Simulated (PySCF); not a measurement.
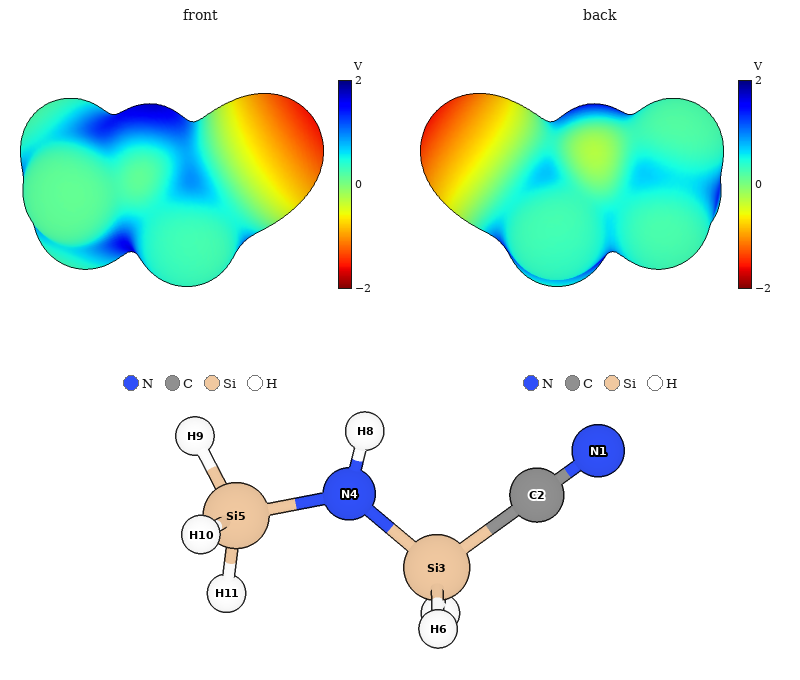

Figure 1: CH₆N₂Si₂. The molecular electrostatic potential painted on the density surface at 0.001 e/bohr³, seen from the front and from behind; the colour scale runs from red (negative) to blue (positive). The bare structure is drawn below in the same view.

Geometry: GFN2-xTB.

All numbers below come from PBE0/pcSseg-1, SCF density, gas phase, non-relativistic in PySCF.

```
atom    x (Å)    y (Å)    z (Å)
   N   3.6079  -0.4697  -0.5523
   C   2.6065  -0.2530  -0.0407
  Si   0.9733   0.1159   0.7898
   N  -0.1911  -0.1329  -0.4595
  Si  -1.9177   0.0528  -0.3947
   H   1.0332   1.5014   1.2659
   H   0.7790  -0.8469   1.8737
   H   0.1843  -0.2430  -1.3885
   H  -2.4612  -0.8413  -1.4154
   H  -2.2998   1.4428  -0.6650
   H  -2.3090  -0.3235   0.9607
```

Question: Describe the electrostatic potential map.

Answer: The most negative region (about −1.5 V, or −35 kcal/mol for a unit charge) lies over N1, the most positive (about +1.6 V, or +37 kcal/mol for a unit charge) over Si3 and H8. N1 is a likely acceptor of a hydrogen bond.

Question: What dipole moment does the calculation give?

Answer: Its dipole moment is 3.47 D.

Time and hardware: the PBE0/pcSseg-1 NMR shielding run behind this (11 atoms in its input) took 24 s on one thread of Arm Neoverse N1, with a peak memory of 0.61 GiB. The host was shared, so the time is rough.
